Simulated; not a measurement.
# How bonds meet in amorphous Si₀.₉₀Ge₀.₁₀

Amorphous Si₀.₉₀Ge₀.₁₀ at 2.65 g/cm³. 94 atoms were held at 3500 K as a melt, then quenched to 700 K at 3 K/ps, with Tersoff's potential (1989). After that the atoms were relaxed with PBE in the fixed cell. The density is an input, not a result.

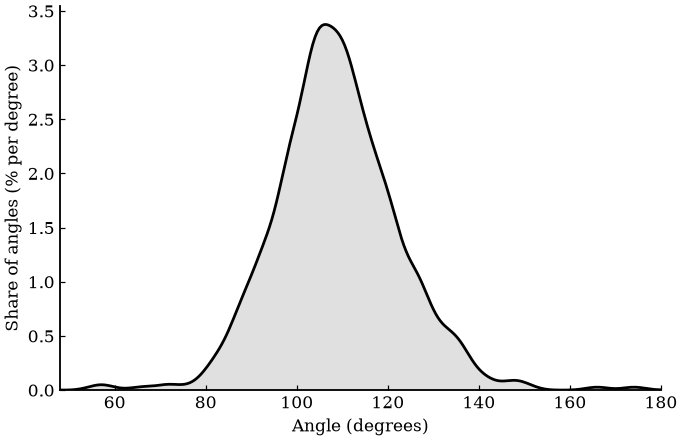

The bond angles average 108.8° with a standard deviation of 13.6°; 94 % of the atoms have four neighbours and 6 % five. The curve is smoothed by 2.5°.

Values given without a source come from calculations.

Measured cost: 2.1 min on 4 threads of Arm Neoverse V2, shared host (relaxation of atoms, PBE, Si85Ge9, 94 atoms, k-mesh 1×1×1, cutoff 420 eV).
